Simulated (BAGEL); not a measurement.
# singlet [SiF3]+: a chain of runs

We compute the energy (singlet [SiF3]+, HF/STO-3G), then the energy (doublet SiF3, CASSCF(3,3)/STO-3G) of F3Si. 

The results are computed with BAGEL 1.2.2.

## (1) The structure to begin with

[SiF3]+ has 4 atoms, charge +1, and is taken as a singlet. SMILES of the parent species: `F[Si](F)F`. The shape is that of a GFN2-xTB optimisation. That shape belongs to the parent species and isn't relaxed for this state.

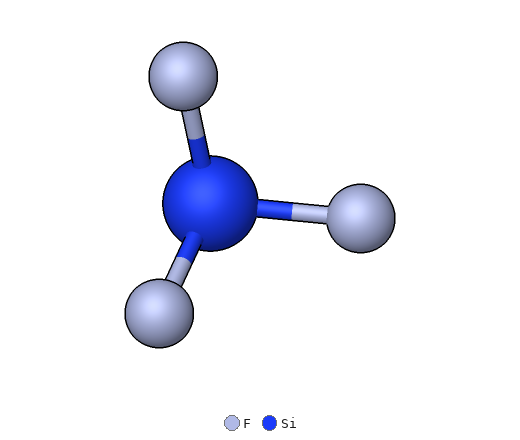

Viewed from a chosen angle; fluorine light blue, silicon blue.

## (2) The energy at HF/STO-3G (density fitting with svp-jkfit) (run 1)

Input file job.json:

```json
{ "bagel" : [

{
  "title" : "molecule",
  "basis" : "sto-3g",
  "df_basis" : "svp-jkfit",
  "angstrom" : true,
  "geometry" : [
    { "atom" : "F", "xyz" : [    0.787890,   -0.508980,    1.119030 ] },
    { "atom" : "Si", "xyz" : [   -0.325240,    0.244050,    0.268860 ] },
    { "atom" : "F", "xyz" : [   -0.962750,   -0.889100,   -0.646850 ] },
    { "atom" : "F", "xyz" : [    0.500100,    1.154030,   -0.741040 ] }
  ]
},
{ "title" : "hf", "charge" : 1 },
{ "title" : "print", "file" : "orbitals.molden", "orbitals" : true }

]}
```

Command:

```sh
$ BAGEL_NUM_THREADS=1 BAGEL job.json > job.out
```

Standard output:

```text
* using 1 threads per process

  ===============================================================
  ===============================================================

  *** Geometry ***

  { "atom" : "F", "xyz" : [      1.488896,     -0.961833,      2.114660 ] },
  { "atom" : "Si", "xyz" : [     -0.614615,      0.461188,      0.508072 ] },
  { "atom" : "F", "xyz" : [     -1.819334,     -1.680155,     -1.222369 ] },
  { "atom" : "F", "xyz" : [      0.945052,      2.180801,     -1.400363 ] },

  Number of auxiliary basis functions:      359

  Since a DF basis is specified, we compute 2- and 3-index integrals:
    o Being stored without compression. Storage requirement is 0.002 GB

  Number of basis functions:       24
  Number of electrons      :       41

    * METHOD: MOLECULE                             0.07

  *** RHF ***

  === Nuclear Repulsion ===
   176.9335429272

      * DIIS with orbital gradients will be used.

  === RHF iteration (sto-3g) ===
      0       -579.27707117          0.02884124           0.01
      1       -579.45091669          0.01128720           0.01
      2       -579.47103212          0.00149179           0.01
      3       -579.47200750          0.00026901           0.01
      4       -579.47203395          0.00006338           0.01
      5       -579.47203529          0.00001240           0.01
      6       -579.47203536          0.00000344           0.01
      7       -579.47203537          0.00000119           0.01
      8       -579.47203537          0.00000026           0.01
      9       -579.47203537          0.00000004           0.01
     10       -579.47203537          0.00000001           0.01
     11       -579.47203537          0.00000000           0.01
    * SCF iteration converged.

    * Permanent dipole moment:
           (    1.073950,    -0.804829,    -0.887108) a.u.

    * METHOD: HF                                   0.14

    * METHOD: PRINT                                0.00

  ===============================================================
```

Wall time 0.38 s (1 thread of Arm Neoverse V2, shared host); peak memory 0.14 GiB.

## (3) Doublet neutral SiF3: a single-point energy at CASSCF(3,3)/STO-3G (density fitting with svp-jkfit, 2 states averaged) (run 2)

Input file input.json:

```json
{ "bagel" : [

{
  "title" : "molecule",
  "basis" : "sto-3g",
  "df_basis" : "svp-jkfit",
  "angstrom" : true,
  "geometry" : [
    { "atom" : "F", "xyz" : [       0.787890,      -0.508980,       1.119030 ] },
    { "atom" : "Si", "xyz" : [      -0.325240,       0.244050,       0.268860 ] },
    { "atom" : "F", "xyz" : [      -0.962750,      -0.889100,      -0.646850 ] },
    { "atom" : "F", "xyz" : [       0.500100,       1.154030,      -0.741040 ] }
  ]
},

{
  "title" : "hf",
  "charge" : 1
},

{
  "title" : "casscf",
  "nstate" : 2,
  "nact" : 3,
  "nclosed" : 19,
  "nspin" : 1,
  "active" : [11, 21, 22],
  "maxiter" : 200,
  "natocc" : true
},

{
  "title" : "print",
  "file" : "orbitals.molden",
  "orbitals" : true
}

]}
```

Command:

```sh
$ BAGEL_NUM_THREADS=1 BAGEL input.json > input.out
```

Standard output:

```text
* using 1 threads per process

  ===============================================================
  ===============================================================

  *** Geometry ***

  { "atom" : "F", "xyz" : [      1.488896,     -0.961833,      2.114660 ] },
  { "atom" : "Si", "xyz" : [     -0.614615,      0.461188,      0.508072 ] },
  { "atom" : "F", "xyz" : [     -1.819334,     -1.680155,     -1.222369 ] },
  { "atom" : "F", "xyz" : [      0.945052,      2.180801,     -1.400363 ] },

  Number of auxiliary basis functions:      359

  Since a DF basis is specified, we compute 2- and 3-index integrals:
    o Being stored without compression. Storage requirement is 0.002 GB

  Number of basis functions:       24
  Number of electrons      :       41

    * METHOD: MOLECULE                             0.07

  *** RHF ***

  === Nuclear Repulsion ===
   176.9335429272

      * DIIS with orbital gradients will be used.

  === RHF iteration (sto-3g) ===
      0       -579.27707117          0.02884124           0.01
      1       -579.45091669          0.01128720           0.01
      2       -579.47103212          0.00149179           0.01
      3       -579.47200750          0.00026901           0.01
      4       -579.47203395          0.00006338           0.01
      5       -579.47203529          0.00001240           0.01
      6       -579.47203536          0.00000344           0.01
      7       -579.47203537          0.00000119           0.01
      8       -579.47203537          0.00000026           0.01
      9       -579.47203537          0.00000004           0.01
     10       -579.47203537          0.00000001           0.01
     11       -579.47203537          0.00000000           0.01
    * SCF iteration converged.

    * Permanent dipole moment:
           (    1.073950,    -0.804829,    -0.887108) a.u.

    * METHOD: HF                                   0.15

  ---------------------------
      CASSCF calculation
  ---------------------------

    ==== Active orbitals : =====
         Orbital 11
         Orbital 21
         Orbital 22
    ============================

    * nstate   :      2
    * nclosed  :     19
    * nact     :      3
    * nvirt    :      2
  === CASSCF iteration (sto-3g) ===

    * Using the second-order algorithm

      0  0      -579.71598214     2.26e-02      0.01
      0  1      -579.28577622     0.00e+00      0.01

      1  0      -579.72521348     8.62e-04      0.06
      1  1      -579.29108443     0.00e+00      0.06

      2  0      -579.73186406     7.78e-03      0.06
      2  1      -579.30785401     0.00e+00      0.06

      3  0      -579.73392120     2.51e-02      0.05
      3  1      -579.44649465     0.00e+00      0.05

      4  0      -579.72078749     2.65e-03      0.07
      4  1      -579.49360726     0.00e+00      0.07

      5  0      -579.71098148     5.93e-03      0.06
[... 53 lines of this table left out ...]
     23  0      -579.71638222     1.93e-08      0.04
     23  1      -579.52608439     0.00e+00      0.04

     24  0      -579.71638222     1.02e-08      0.04
     24  1      -579.52608438     0.00e+00      0.04

     25  0      -579.71638223     5.41e-09      0.04
     25  1      -579.52608438     0.00e+00      0.04

    * Second-order optimization converged. *

     guess   0:   closed 1..                  open .1.
     guess   1:   closed .1.                  open 1..

  === FCI iteration ===

      0  0      -579.70251061     3.05e-02      0.00
      0  1      -579.51010454     3.46e-02      0.00

      1  0      -579.71631639     2.85e-03      0.00
      1  1      -579.52555976     5.76e-03      0.00

      2  0      -579.71638202     1.61e-04      0.00
      2  1      -579.52608174     4.20e-04      0.00

      3  0 *    -579.71638223     1.06e-15      0.00
      3  1 *    -579.52608438     1.87e-15      0.00

     * ci vector, state   0, <S^2> = 0.7500
       2a.    -0.9804810978
       2.a    -0.1450699371
       a2.    -0.1182161820

     * ci vector, state   1, <S^2> = 0.7500
       a2.     0.9791718040
       2a.    -0.1095797900
       aba    -0.0905066491
       2.a    -0.0782462748
       aab    -0.0752095214
       a.2    -0.0682687392
       .2a     0.0657837210

    * METHOD: CASSCF                               1.40

    * METHOD: PRINT                                0.00

  ===============================================================
```

Wall time 1.8 s (1 thread of Arm Neoverse V2, shared host); peak memory 0.14 GiB.

## (4) Summary of results

| quantity | value |
| --- | --- |
| run 1, HF/STO-3G: total energy | -579.47204 Eh |
| run 1, HF/STO-3G: HOMO energy | -20.48 eV |
| run 1, HF/STO-3G: LUMO energy | -6.63 eV |
| run 1, HF/STO-3G: HOMO–LUMO gap | 13.85 eV |
| doublet neutral SiF3: energy of the lowest of 2 roots | -579.71638 Eh |
| doublet neutral SiF3: lowest excitation energy within this active space | 5.18 eV |

**Reading.** The orbitals (doublet neutral SiF3) are averaged over several states, so each root lies above its own optimum (it can stand above Hartree-Fock), and forces and dipoles share that bias. Excitation energies in a minimal basis are rough.
